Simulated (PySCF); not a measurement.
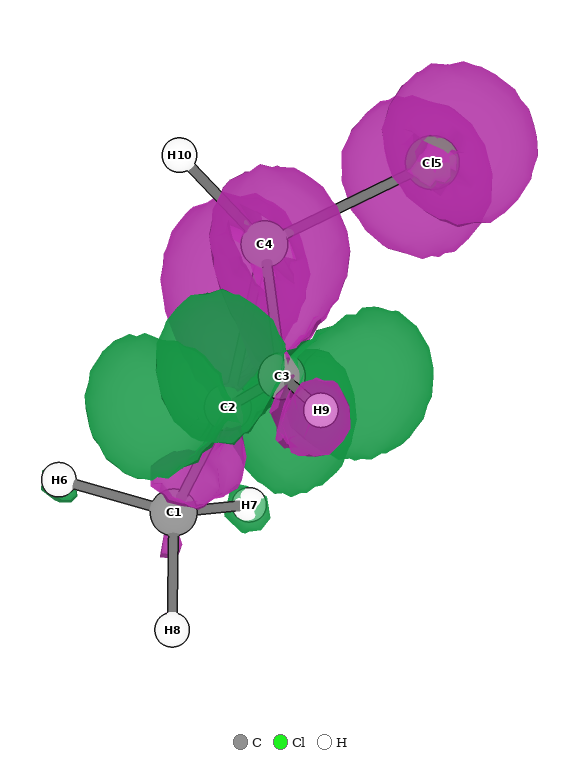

Figure. C4H5Cl, SMILES `CC1=CC1Cl`. Unrelaxed difference density of S₁ less the ground state (TDA singlet states), ±0.04 e/Å³; green: gain, purple: loss.

Level of theory: CAM-B3LYP/def2-SVPD (PySCF), at a geometry from GFN2-xTB. No frequency check shows the geometry to be a minimum. GFN2-xTB bond lengths at metals and heavier atoms can be off by up to 0.1 Å and shapes distorted, which carries into these values.

How does the charge move on excitation?

0.78 e is displaced in all, of which about 0.5 e passes between atoms: Cl5 (0.31 e) and C4 (0.20 e) lose electrons and C3 (0.23 e) and C2 (0.19 e) gain them. The state: 6.25 eV (198 nm), f = 0.005; the leading pair carries 99 %; hole on Cl5 (33 %), C4 (26 %) and C2 (14 %), electron on C3 (36 %), C2 (33 %) and H9 (8 %); their centroids lie 1.2 Å apart.

The PySCF run behind this (10 atoms in its input) took 7.8 min on one thread of Arm Neoverse V1. The host was shared, so the time is rough.
